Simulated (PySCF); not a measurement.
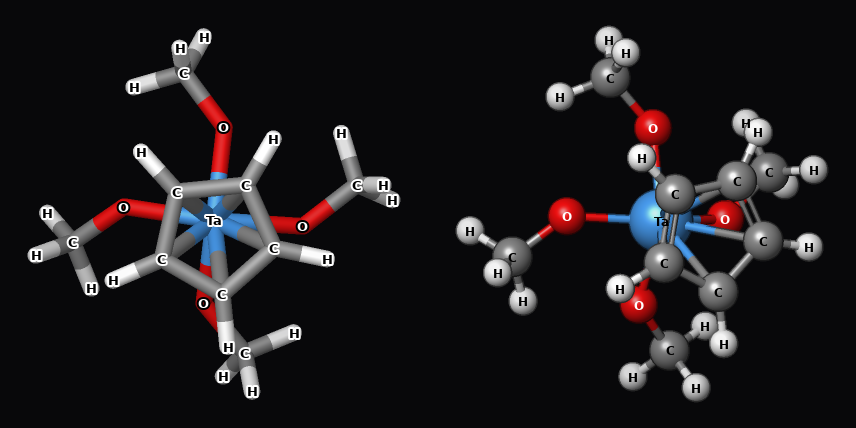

The picture comes from a calculation with PySCF.

Two views of one molecule.

Charge 0, singlet.

**Give the formula.**

C₉H₁₇O₄Ta, 31 atoms: 9 carbon, 17 hydrogen, 4 oxygen and 1 tantalum.

**Count the bonded pairs by element.**

17 C–H, 5 C–Ta, 5 C–C, 4 C–O, 4 O–Ta.

**What is its SMILES?**

C[O][Ta+]1234([O]C)([O]C)([O]C)<-[cH]5[cH]->1[cH]->2[cH-]->3[cH]->45

Run time: the PBE0-D3(BJ)/def2-SVP geometry optimisation behind this (31 atoms in its input) took 8.8 min of wall time on 2 threads of Intel Xeon 6975P-C, with a peak memory of 2.7 GiB. The host was shared, so the time is rough.
